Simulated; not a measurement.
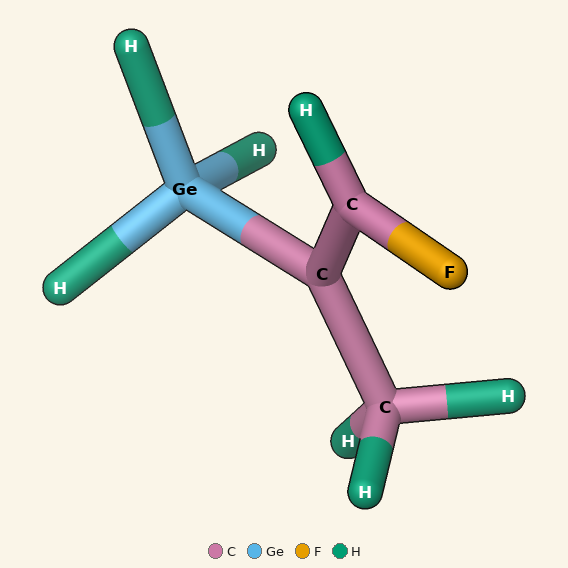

Starting geometry of the run.

The calculation was set up as follows.

```yaml
crystal:
  periodic: [false, false, false]
  atoms:
    - {symbol: C, position_ang: [-1.461100, -0.128400, 0.232300]}
    - {symbol: C, position_ang: [-0.084500, 0.255400, -0.088400]}
    - {symbol: Ge, position_ang: [1.261200, -1.061600, 0.186600]}
    - {symbol: C, position_ang: [0.326200, 1.476900, -0.562300]}
    - {symbol: F, position_ang: [-0.692200, 2.412100, -0.790000]}
    - {symbol: H, position_ang: [-1.904200, 0.622000, 0.995000]}
    - {symbol: H, position_ang: [-2.099000, 0.008100, -0.695100]}
    - {symbol: H, position_ang: [-1.551200, -1.106700, 0.592600]}
    - {symbol: H, position_ang: [1.308800, -1.454400, 1.737700]}
    - {symbol: H, position_ang: [0.997400, -2.308000, -0.647700]}
    - {symbol: H, position_ang: [2.668100, -0.481800, -0.165300]}
    - {symbol: H, position_ang: [1.307500, 1.711300, -0.761400]}
basis:
  gaussian: {orbitals: def2-SVP}
hamiltonian: {xc: pbe, dispersion: d4}
relax: {f_tol: 0.03, max_steps: 200}
```

Command:

```sh
dft run in.yaml --threads 4 --pin off --events-out ev --progress --plain --max-ram 10444MiB
```

What the program printed (its end):

```
1379 factors; their error is unknown
mean field -62432.11796839 eV, -2294.3380173287 hartree, gradient 2.7e-5 eV, S^2 0.000000; 1 other end points of the search recorded, 0 dependent functions left out
the calculation of the forces begins
reference -62432.11800483 eV, -2294.3380186682 hartree; 33, 33 occupied and 90, 90 virtual orbitals, 1379 factors
Total energy: -62432.35847550 eV, -2294.3468558023 hartree
Atom 0 at    -1.519607    -0.083163     0.220160 Å, force    -0.017347    -0.005230     0.000795 eV/Å
Atom 1 at    -0.075468     0.246026    -0.078381 Å, force     0.010375    -0.013529     0.007345 eV/Å
Atom 2 at     1.331289    -1.072681     0.223109 Å, force    -0.006737     0.001198    -0.001064 eV/Å
Atom 3 at     0.284659     1.451078    -0.555488 Å, force    -0.014482     0.028703    -0.019676 eV/Å
Atom 4 at    -0.623581     2.423559    -0.791985 Å, force     0.026758    -0.023747     0.005211 eV/Å
Atom 5 at    -1.934061     0.593950     0.996780 Å, force    -0.000224    -0.001899     0.003489 eV/Å
Atom 6 at    -2.154934     0.040776    -0.682248 Å, force     0.001552    -0.000271     0.003977 eV/Å
Atom 7 at    -1.650354    -1.122234     0.580544 Å, force     0.000925     0.008999    -0.004495 eV/Å
Atom 8 at     1.359507    -1.482327     1.721276 Å, force     0.002042     0.000312     0.000232 eV/Å
Atom 9 at     1.044762    -2.348014    -0.616306 Å, force     0.003071     0.001987    -0.000868 eV/Å
Atom 10 at     2.704441    -0.476457    -0.181573 Å, force     0.000052     0.002201     0.000202 eV/Å
Atom 11 at     1.310347     1.774388    -0.801887 Å, force    -0.005984     0.001275     0.004852 eV/Å
Dipole moment:     0.024155    -0.085670     0.028311 e Å
```

Run time: the run behind this (12 atoms in its input) took 13 s (wall time) on 4 threads of Arm Neoverse V1. The host was shared, and the program was a development build.
